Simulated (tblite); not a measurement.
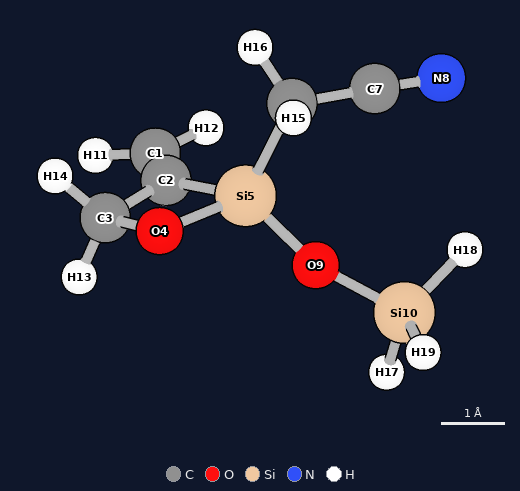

Fig. 1: The input geometry (ball-and-stick view, seen at a tilt; atoms are numbered from 1 in the order of the input). Bond lengths as drawn: C–C 1.32 to 1.50 Å, C–H 1.08 to 1.09 Å, C–N 1.14 Å, C–O 1.43 Å, C–Si 1.89 to 1.91 Å, H–Si 1.46 Å and O–Si 1.60 to 1.66 Å.

# Run report: C₅H₉NO₂Si₂, frequency calculation

- system: C₅H₉NO₂Si₂
- method: GFN2-xTB harmonic vibrations, gas phase (tblite 0.8.0)

It belongs to a series of runs on one base structure; here: H on Si replaced by CH2CN.

### The program's output
```
mode    cm-1     km/mol
  1     -23.2      1.30
  2      24.1      6.35
  3      34.5      0.91
  4      74.7      1.48
  5      77.6      3.89
  6      94.6      4.90
  7     127.4      1.89
  8     171.7      8.39
  9     192.7      6.28
 10     228.3     18.03
 11     317.7     21.45
 12     368.1     39.34
 13     374.3      2.68
 14     418.9     10.88
 15     517.1     22.82
 16     597.1     47.79
 17     605.1     24.03
 18     607.0     49.86
 19     648.7      3.67
 20     659.0      9.20
 21     744.5     66.26
 22     751.4     34.66
 23     760.8    213.25
 24     765.3    337.31
 25     804.7    478.36
 26     842.5    146.18
 27     911.6     25.23
 28     932.4     10.28
 29     974.7      4.46
 30    1011.1    117.25
 31    1018.5      7.34
 32    1066.8      2.18
 33    1111.3    651.65
 34    1128.5      9.78
 35    1144.0     46.36
 36    1182.1    144.28
 37    1249.6     11.93
 38    1400.8     13.26
 39    1407.3      1.07
 40    1456.0      1.51
 41    1745.9      7.37
 42    2264.0    338.94
 43    2275.1    201.81
 44    2320.7    142.84
 45    2403.8    304.75
 46    2945.5     39.94
 47    2964.6     48.98
 48    2974.0      7.69
 49    2986.6      7.05
 50    3067.1     38.90
 51    3115.5     21.65
```

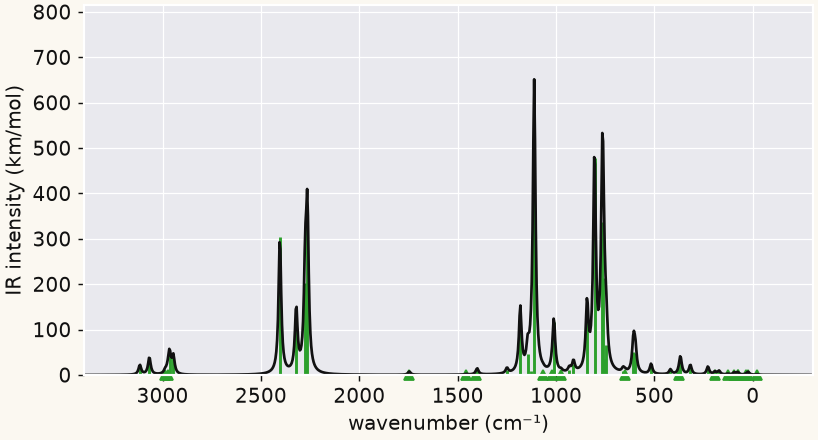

Fig. 2: Harmonic infrared spectrum, unscaled: sticks (degenerate modes added up, dark ones marked on the axis) with a Lorentzian envelope of 16 cm⁻¹ full width, scaled to the tallest stick; imaginary modes are drawn at negative wavenumbers. 51 modes from 23i to 3116 cm⁻¹, 1 imaginary beyond 8i (23i cm⁻¹): not a clean minimum; so soft a mode can be a shallow saddle, an incomplete relaxation or noise of the force constants. The strongest line is at 1111 cm⁻¹ (652 km/mol).

This output came from the following input.

### Input file
```
{"job": {"kind": "ir", "xc": "GFN2-xTB", "basis": "xTB"}, "charge": 0, "multiplicity": 1}
C     -2.420917    -0.942516    -1.043755
C     -1.747541    -0.190541    -0.196191
C     -2.217041     0.616969     0.982332
O     -0.962959     1.164786     1.404627
Si    -0.022083     0.426720     0.253748
C      0.898285     1.691639    -0.845596
C      1.929501     1.040620    -1.582827
N      2.753832     0.494239    -2.158880
O      1.029299    -0.626123     0.849022
Si     2.312340    -1.623974     1.045151
H     -3.490686    -1.069882    -0.965988
H     -1.929236    -1.463987    -1.847376
H     -2.643106     0.018234     1.788930
H     -2.901477     1.428570     0.728119
H      1.352153     2.451395    -0.207106
H      0.219384     2.188993    -1.538839
H      1.721914    -2.874352     1.518221
H      2.968773    -1.749475    -0.248593
H      3.139765    -0.972066     2.057539
```

The first line tells a small driver script what to run in tblite; the rest is the geometry in Å.

Command:
```bash
OMP_NUM_THREADS=1 python <driver script> task.json out
```

### Summary

```csv
quantity,value
outcome,converged
total energy,−812.5166 eV
zero-point energy,79.8640 kcal/mol
hardware,"1 CPU thread, shared host"
wall time,1 s
peak memory,0.18 GiB
```

Hardware: one thread of Arm Neoverse V1. The machine was shared with other jobs.
